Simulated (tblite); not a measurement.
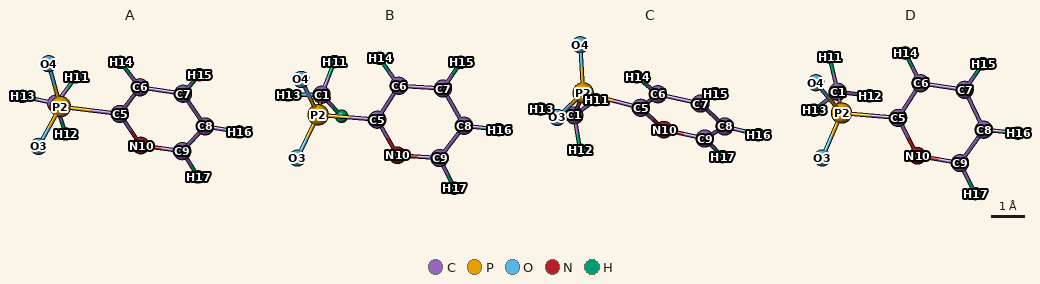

4 geometries from one relaxation of C6H7NO2P (charge −1), in shuffled order. The picture is a ball-and-stick view, seen at a tilt.

Level of theory: GFN2-xTB geometry optimisation, gas phase in tblite. 

### Order the frames from highest to lowest energy.

D, B, A, C. They are steps 0, 50, 93, 148, at +1.307 eV, +0.138 eV, +0.079 eV relative to the last. After 148 geometry steps the energy has fallen by 1.307 eV. The largest move after the best rigid fit is that of H12, 1.96 Å. By element the largest moves are H 1.96 Å, O 1.83 Å, N 1.11 Å, C 1.00 Å, P 0.62 Å. Near-neighbour distances that change, for instance: P2–O4 1.671 → 1.492 Å, P2–C5 1.791 → 1.853 Å, C1–P2 1.800 → 1.854 Å, C1–H11 1.108 → 1.086 Å. Among the angles between lasting bonds that change: O3–P2–O4 108.2° → 118.7°, C8–C9–N10 117.0° → 124.2°, N10–C9–H17 122.3° → 115.4°. Among other motions, torsion angles change about P2–C5 by about 90°, C1–P2 by about 40°. Cost: 0.93 s on 1 thread of Arm Neoverse V2, with other jobs on the host.
